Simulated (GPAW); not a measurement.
# Run report: CsF, core level calculation

The run: core level calculation of CsF. Method and program: DELTA-SCF (PBE)/real-space grid, scalar-relativistic datasets (GPAW 26.7.0).

Figures and captions count atoms from 1; the log counts them from 0 in places.

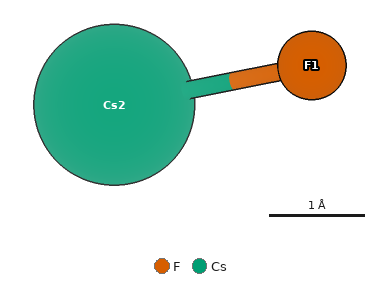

**Figure 1.** The structure as given in the input (ball-and-stick view, seen at a tilt; atoms are numbered from 1 in the order of the input). Sticks mark near contacts. Bond lengths as drawn: Cs–F 2.35 Å.

The input (run.py):
```python
from ase.io import read
from gpaw import GPAW, setup_paths
from gpaw.atom.configurations import parameters
from gpaw.atom.generator import Generator

# Geometry
atoms = read("mol.xyz")
atoms.set_cell([14.0, 14.0, 14.0])
atoms.center()

# GPAW settings
gpaw_calc = GPAW(mode="fd", h=0.18, maxiter=100, xc="PBE", symmetry="off", txt="-")
atoms.calc = gpaw_calc
e0 = atoms.get_potential_energy() + gpaw_calc.get_reference_energy()

# Dataset with a full core hole
Generator("F", xcname="PBE", scalarrel=True, corehole=(1, 0, 1.0), nofiles=True, txt=None).run(name="ch1s", **parameters["F"])
setup_paths.insert(0, ".")
gpaw_calc = GPAW(mode="fd",
                 h=0.18,
                 xc="PBE",
                 maxiter=100,
                 symmetry="off",
                 setups={0: "ch1s"},
                 spinpol=True,
                 txt="-")
atoms.calc = gpaw_calc
e1 = atoms.get_potential_energy() + gpaw_calc.get_reference_energy()
be = e1 - e0
print(f"F 1s binding energy     {be:.2f} eV")
```

File mol.xyz:
```
2

F      0.000000     0.000000     0.000000
Cs     0.000000     0.000000     2.345351
```

Hardware: 1 thread of Arm Neoverse V2, 24 GiB of memory available, shared host.

Command:
```bash
python run.py > run.log
```

Output:
```
__  _  _
 | _ |_)|_||  |
 |__||  | ||/\| - 26.7.0

units:  Angstrom and eV
cores:  1
OpenMP: False

Versions:
  Python: 3.12.14
  ASE:    3.29.0
  Numpy:  2.5.5
  Scipy:  1.18.1
  Libxc:  7.0.0

        _gpaw.cpython-312-aarch64-linux-gnu.so

Input parameters:
  mode=FD(),
  h=0.18,
  maxiter=100,
  symmetry=Symmetry(point_group=False, time_reversal=False),
  xc=XC(name='PBE')

Diagonalizing LCAO Hamiltonian
Converting LCAO to fd mode
          .---------------------------------.
         /|                                 |
        / |                                 |
       /  |                                 |
      /   |                                 |
     /    |                                 |
    /     |                                 |
   /      |                                 |
  /       |                                 |
 *        |                                 |
 |        |                                 |
 |        |                                 |
 |        |            Cs                   |
 |        |                                 |
 |        |            F                    |
 |        |                                 |
 |        |                                 |
 |        .---------------------------------.
 |       /                                 /
 |      /                                 /
 |     /                                 /
 |    /                                 /
 |   /                                 /
 |  /                                 /
 | /                                 /
 |/                                 /
 *---------------------------------*

Atoms  # Å, Bohr magnetons
|   | symbol |        x |        y |        z |    initial magnetic moments |
|---|--------|----------|----------|----------|-----------------------------|
| 0 |      F | 7.000000 | 7.000000 | 5.827324 | ( 0.0000,  0.0000,  0.0000) |
| 1 |     Cs | 7.000000 | 7.000000 | 8.172675 | ( 0.0000,  0.0000,  0.0000) |

Unit cell  # Å
| periodic |         x |         y |         z |   lengths |    angles |
|----------|-----------|-----------|-----------|-----------|-----------|
|       no | 14.000000 |  0.000000 |  0.000000 | 14.000000 | 90.000000 |
|       no |  0.000000 | 14.000000 |  0.000000 | 14.000000 | 90.000000 |
|       no |  0.000000 |  0.000000 | 14.000000 | 14.000000 | 90.000000 |

Number of symmetries: 1
Symmetry operations  # r_c * U_cc + t_c -> r_c
|   | kind |            matrix            |
|---|------|------------------------------|
| 0 |  E   |  1, 0, 0,  0, 1, 0,  0, 0, 1 |

BZ-sampling:
  Number of BZ points: 1
  Number of IBZ points: 1

  Monkhorst-Pack size: [1, 1, 1]
  Monkhorst-Pack shift: [0, 0, 0]

K-points  # in reciprocal-cell coordinates
|   |                                coordinates |     weight |
|---|--------------------------------------------|------------|
| 0 | (  0.00000000,   0.00000000,   0.00000000) | 1.00000000 |

Uniform wave function grid shape: (np.int64(75), np.int64(75), np.int64(75))
Spin-components: 1 (collinear spins)
Bands:           9
Projectors:      10
Spin-degeneracy: 2
Datatype:        float64

  Storage: CPU
  Wave functions: 30_375_000 bytes (30_375_000 per core)

Parallelization:
  kpt:    1
  domain: 1
  band:   1

Density:
  Valence electrons: 16.0
  Components: 1
  Grid points: [76 76 76]
  Charge: 0.0  # |e|

Potential:
  Grid points: [76 76 76]

species:
  F:
    name:    Fluorine
    Z:       9.0
    valence: 7
    core:    2
    charge:  0.0  # [|e|]
    file:    F.PBE.gz
    compensation charges:
      type: gauss
      rc: 0.20  # [Å]
      lmax: 2
    cutoffs:
      filter: 1.14  # [Å]
      core: 0.74  # [Å]
    projectors
    | kind |    occ | energy [eV] | rcut [Å] |
    |------|--------|-------------|----------|
    |   2s |  2.000 |     -29.898 |    0.635 |
    |   2p |  5.000 |     -11.110 |    0.635 |
    |    s |        |      -2.687 |    0.635 |
    |    p |        |      16.102 |    0.635 |
    |    d |        |       0.000 |    0.635 |

    Using partial waves for F as LCAO basis

  Cs:
    name:    Caesium
    Z:       55.0
    valence: 9
    core:    46
    charge:  0.0  # [|e|]
    file:    Cs.PBE.gz
    compensation charges:
      type: gauss
      rc: 0.33  # [Å]
      lmax: 2
    cutoffs:
      filter: 2.06  # [Å]
      core: 2.51  # [Å]
    projectors
    | kind |    occ | energy [eV] | rcut [Å] |
    |------|--------|-------------|----------|
    |   5s |  2.000 |     -26.706 |    1.164 |
    |   6s |  1.000 |      -2.085 |    1.164 |
    |   5p |  6.000 |     -13.523 |    1.058 |
    |    p |        |      13.688 |    1.058 |
    |    d |        |       0.000 |    1.058 |

    Using partial waves for Cs as LCAO basis

Reference energy: -214514.157271  # eV

eigensolver:
  PPCG
  Converge bands: occupied
  niter=2

density mixing:
  MSR1-Mixer
  Pratt-step length: 0.05
  Maximum mixing coefficient: 0.75
  Old densities: 10
  SVD Regularization: 0.005
  Good broyden scale: 1.0
  Trust region scale: 1.0
  Backstep threshold: 4.0
  History deletion threshold: 6.0
  Fourier metric: weight=20.0, sigma=0.015

occupation numbers:
  # Zero width

FastPoissonSolver using
    Stencil: 6*3+1=19 point O(h^6) finite-difference Laplacian
    FFT axes: []
    FST axes: [np.int64(0), np.int64(1), np.int64(2)]

xc functional:
  name: PBE with 2 nearest neighbor stencil
interpolation: tri-quintic # 5. degree polynomial

Initialization done in: 2.657 s

convergence criteria:
- Maximum [total energy] change in last 3 cyles: 0.0005 eV / valence electron
- Maximum integral of absolute [dens]ity change: 0.0001 electrons / valence electron
- Maximum integral of absolute [eigenst]ate change: 4e-08 eV^2 / valence electron
maximum number of iterations: 100

SCF iterations
|iter     |     time |      energy | eigst |  dens |
|---------|----------|-------------|-------|-------|
|iter:   1| 00:00:03 |   -8.350630 | +0.47 |       |
|iter:   2| 00:00:05 |   -7.958662 | -0.47 | -1.02 |
|iter:   3| 00:00:06 |   -6.588400 | +0.37 | -1.05 |
|iter:   4| 00:00:08 |   -6.496649 | -0.31 | -1.26 |
|iter:   5| 00:00:09 |   -6.479920 | -0.57 | -1.56 |
|iter:   6| 00:00:11 |   -6.480782 | -1.48 | -2.03 |
|iter:   7| 00:00:12 |   -6.480881c| -2.58 | -2.61 |
|iter:   8| 00:00:14 |   -6.480885c| -2.93 | -3.12 |
|iter:   9| 00:00:15 |   -6.480879c| -3.83 | -3.45 |
|iter:  10| 00:00:17 |   -6.480881c| -4.56 | -4.02c|
|iter:  11| 00:00:18 |   -6.480881c| -5.51 | -4.32c|
|iter:  12| 00:00:20 |   -6.480881c| -6.14 | -4.67c|
|iter:  13| 00:00:21 |   -6.480881c| -6.70 | -5.11c|
|iter:  14| 00:00:23 |   -6.480881c| -7.36 | -5.37c|
|iter:  15| 00:00:24 |   -6.480881c| -7.63c| -5.64c|

Converged in 15 steps
SCF loop duration: 21.182 s (1.412 s/step)
Energy contributions relative to reference atoms: (reference = -214514.157271)

Energy contributions:
  Kinetic:           6.305704
  Coulomb:          -4.518532
  Zero:              0.233771
  External:          0.000000
  Xc:               -8.501824
  Entropy:           0.000000
  Spinorbit:         0.000000
  ----------------------------
  Free energy:      -6.480881
  Extrapolated:     -6.480881

dipole moment: (-0.000000, -0.000000, 1.544587)  # |e|*Ang

Fermi level: -3.080
Eigenvalues  # (at kpt = [0.000, 0.000, 0.000])
| band index |      eig [eV] | occ [0-2] |
|------------|---------------|-----------|
|          0 |       -25.685 |     2.000 |
|          1 |       -23.580 |     2.000 |
|          2 |       -12.532 |     2.000 |
|          3 |       -12.532 |     2.000 |
|          4 |       -12.204 |     2.000 |
|          5 |        -5.250 |     2.000 |
|          6 |        -5.250 |     2.000 |
|          7 |        -5.029 |     2.000 |
|          8 |        -1.131 |     0.000 |

Gap: 3.898 eV
Transition (v -> c):
  (s=0, k=0, n=7, [0.00, 0.00, 0.00]) -> (s=0, k=0, n=8, [0.00, 0.00, 0.00])
No difference between direct/indirect transitions
vacuum-level: 0.000  # V
  __  _  _
 | _ |_)|_||  |
 |__||  | ||/\| - 26.7.0

units:  Angstrom and eV
cores:  1
OpenMP: False

Versions:
  Python: 3.12.14
  ASE:    3.29.0
  Numpy:  2.5.5
  Scipy:  1.18.1
  Libxc:  7.0.0

        _gpaw.cpython-312-aarch64-linux-gnu.so

Input parameters:
  mode=FD(),
  h=0.18,
  maxiter=100,
  setups={0: 'ch1s'},
  spinpol=True,
  symmetry=Symmetry(point_group=False, time_reversal=False),
  xc=XC(name='PBE')

Diagonalizing LCAO Hamiltonian
Converting LCAO to fd mode
          .---------------------------------.
         /|                                 |
        / |                                 |
       /  |                                 |
      /   |                                 |
     /    |                                 |
    /     |                                 |
   /      |                                 |
  /       |                                 |
 *        |                                 |
 |        |                                 |
 |        |                                 |
 |        |            Cs                   |
 |        |                                 |
 |        |            F                    |
 |        |                                 |
 |        |                                 |
 |        .---------------------------------.
 |       /                                 /
 |      /                                 /
 |     /                                 /
 |    /                                 /
 |   /                                 /
 |  /                                 /
 | /                                 /
 |/                                 /
 *---------------------------------*

Atoms  # Å, Bohr magnetons
|   | symbol |        x |        y |        z |    initial magnetic moments |
|---|--------|----------|----------|----------|-----------------------------|
| 0 |      F | 7.000000 | 7.000000 | 5.827324 | ( 0.0000,  0.0000,  0.0000) |
| 1 |     Cs | 7.000000 | 7.000000 | 8.172675 | ( 0.0000,  0.0000,  0.0000) |

Unit cell  # Å
| periodic |         x |         y |         z |   lengths |    angles |
|----------|-----------|-----------|-----------|-----------|-----------|
|       no | 14.000000 |  0.000000 |  0.000000 | 14.000000 | 90.000000 |
|       no |  0.000000 | 14.000000 |  0.000000 | 14.000000 | 90.000000 |
|       no |  0.000000 |  0.000000 | 14.000000 | 14.000000 | 90.000000 |

Number of symmetries: 1
Symmetry operations  # r_c * U_cc + t_c -> r_c
|   | kind |            matrix            |
|---|------|------------------------------|
| 0 |  E   |  1, 0, 0,  0, 1, 0,  0, 0, 1 |

BZ-sampling:
  Number of BZ points: 1
  Number of IBZ points: 1

  Monkhorst-Pack size: [1, 1, 1]
  Monkhorst-Pack shift: [0, 0, 0]

K-points  # in reciprocal-cell coordinates
|   |                                coordinates |     weight |
|---|--------------------------------------------|------------|
| 0 | (  0.00000000,   0.00000000,   0.00000000) | 1.00000000 |

Uniform wave function grid shape: (np.int64(75), np.int64(75), np.int64(75))
Spin-components: 2 (collinear spins)
Bands:           9
Projectors:      10
Spin-degeneracy: 1
Datatype:        float64

  Storage: CPU
  Wave functions: 60_750_000 bytes (60_750_000 per core)

Parallelization:
  kpt:    1
  domain: 1
  band:   1

Density:
  Valence electrons: 17.0
  Components: 2
  Grid points: [76 76 76]
  Charge: 1.0  # |e|

Potential:
  Grid points: [76 76 76]

species:
  F:  # (1.0 core hole)
    name:    Fluorine
    Z:       9.0
    valence: 7
    core:    1.0
    charge:  1.0  # [|e|]
    file:    F.ch1s.PBE
    compensation charges:
      type: gauss
      rc: 0.20  # [Å]
      lmax: 2
    cutoffs:
      filter: 1.14  # [Å]
      core: 0.67  # [Å]
    projectors
    | kind |    occ | energy [eV] | rcut [Å] |
    |------|--------|-------------|----------|
    |   2s |  2.000 |     -51.502 |    0.635 |
    |   2p |  5.000 |     -32.855 |    0.635 |
    |    s |        |     -24.291 |    0.635 |
    |    p |        |      -5.644 |    0.635 |
    |    d |        |       0.000 |    0.635 |

    Using partial waves for F as LCAO basis

  Cs:
    name:    Caesium
    Z:       55.0
    valence: 9
    core:    46
    charge:  0.0  # [|e|]
    file:    Cs.PBE.gz
    compensation charges:
      type: gauss
      rc: 0.33  # [Å]
      lmax: 2
    cutoffs:
      filter: 2.06  # [Å]
      core: 2.51  # [Å]
    projectors
    | kind |    occ | energy [eV] | rcut [Å] |
    |------|--------|-------------|----------|
    |   5s |  2.000 |     -26.706 |    1.164 |
    |   6s |  1.000 |      -2.085 |    1.164 |
    |   5p |  6.000 |     -13.523 |    1.058 |
    |    p |        |      13.688 |    1.058 |
    |    d |        |       0.000 |    1.058 |

    Using partial waves for Cs as LCAO basis

Reference energy: -213806.112460  # eV

eigensolver:
  PPCG
  Converge bands: occupied
  niter=2

density mixing:
  MSR1-Mixer
  Pratt-step length: 0.05
  Maximum mixing coefficient: 0.75
  Old densities: 10
  SVD Regularization: 0.005
  Good broyden scale: 1.0
  Trust region scale: 1.0
  Backstep threshold: 4.0
  History deletion threshold: 6.0
  Fourier metric: weight=20.0, sigma=0.015

occupation numbers:
  # Zero width

FastPoissonSolver using
    Stencil: 6*3+1=19 point O(h^6) finite-difference Laplacian
    FFT axes: []
    FST axes: [np.int64(0), np.int64(1), np.int64(2)]

xc functional:
  name: PBE with 2 nearest neighbor stencil
interpolation: tri-quintic # 5. degree polynomial

Initialization done in: 3.745 s

convergence criteria:
- Maximum [total energy] change in last 3 cyles: 0.0005 eV / valence electron
- Maximum integral of absolute [dens]ity change: 0.0001 electrons / valence electron
- Maximum integral of absolute [eigenst]ate change: 4e-08 eV^2 / valence electron
maximum number of iterations: 100

SCF iterations
|iter     |     time |      energy | eigst |  dens |  magmom |
|---------|----------|-------------|-------|-------|---------|
|iter:   1| 00:00:29 |  -42.766025 | +0.49 |       |  +0.0000|
|iter:   2| 00:00:32 |  -40.393625 | -0.41 | -0.75 |  +0.0000|
|iter:   3| 00:00:34 |  -29.310824 | +0.92 | -0.79 |  -0.0000|
|iter:   4| 00:00:37 |  -28.939525 | -0.47 | -1.19 |  -0.0000|
|iter:   5| 00:00:40 |  -28.848685 | -0.85 | -1.48 |  +0.0000|
|iter:   6| 00:00:42 |  -28.848552 | -1.93 | -2.13 |  -0.0000|
|iter:   7| 00:00:45 |  -28.848731c| -2.87 | -2.64 |  -0.0000|
|iter:   8| 00:00:48 |  -28.848746c| -3.78 | -3.11 |  -0.0000|
|iter:   9| 00:00:51 |  -28.848747c| -4.60 | -3.87 |  -0.0000|
|iter:  10| 00:00:53 |  -28.848748c| -5.32 | -4.21c|  -0.0000|
|iter:  11| 00:00:56 |  -28.848748c| -5.98 | -4.55c|  -0.0000|
|iter:  12| 00:00:59 |  -28.848748c| -6.73 | -5.29c|  -0.0000|
|iter:  13| 00:01:02 |  -28.848748c| -7.35 | -5.54c|  -0.0000|
|iter:  14| 00:01:04 |  -28.848748c| -7.74c| -5.86c|  -0.0000|

Converged in 14 steps
SCF loop duration: 36.257 s (2.590 s/step)
Energy contributions relative to reference atoms: (reference = -213806.112460)

Energy contributions:
  Kinetic:          26.359504
  Coulomb:         -31.187729
  Zero:              0.164040
  External:          0.000000
  Xc:              -24.184562
  Entropy:           0.000000
  Spinorbit:         0.000000
  ----------------------------
  Free energy:     -28.848748
  Extrapolated:    -28.848748

dipole moment: (7.000000, 7.000000, 8.012127)  # |e|*Ang

Total magnetic moment: (0.000000, 0.000000, -0.000000)

Local magnetic moments
|        x |        y |         z |
|----------|----------|-----------|
| 0.000000 | 0.000000 | -0.077246 |  # F    0
| 0.000000 | 0.000000 |  0.001810 |  # Cs   1

Fermi level: -11.330
Eigenvalues  # (at kpt = [0.000, 0.000, 0.000])
| band index |      eig [eV] | occ [0-1] |      eig [eV] | occ [0-1] |
|------------|---------------|-----------|---------------|-----------|
|          0 |       -37.978 |     1.000 |       -39.712 |     1.000 |
|          1 |       -31.575 |     1.000 |       -31.589 |     1.000 |
|          2 |       -20.715 |     1.000 |       -21.587 |     1.000 |
|          3 |       -19.735 |     1.000 |       -20.858 |     1.000 |
|          4 |       -19.735 |     1.000 |       -20.858 |     1.000 |
|          5 |       -18.289 |     1.000 |       -18.337 |     1.000 |
|          6 |       -18.289 |     1.000 |       -18.337 |     1.000 |
|          7 |       -17.214 |     1.000 |       -17.527 |     1.000 |
|          8 |        -5.446 |     0.000 |        -5.444 |     0.000 |

Gap: 11.768 eV
Transition (v -> c):
  (s=0, k=0, n=7, [0.00, 0.00, 0.00]) -> (s=0, k=0, n=8, [0.00, 0.00, 0.00])
No difference between direct/indirect transitions
vacuum-level: 0.000  # V
F 1s binding energy     685.68 eV
```

Key numbers:

```json
{"quantity": "outcome", "value": "converged"}
{"quantity": "wall time", "value": "65 s"}
{"quantity": "peak memory", "value": "1.8 GiB"}
```
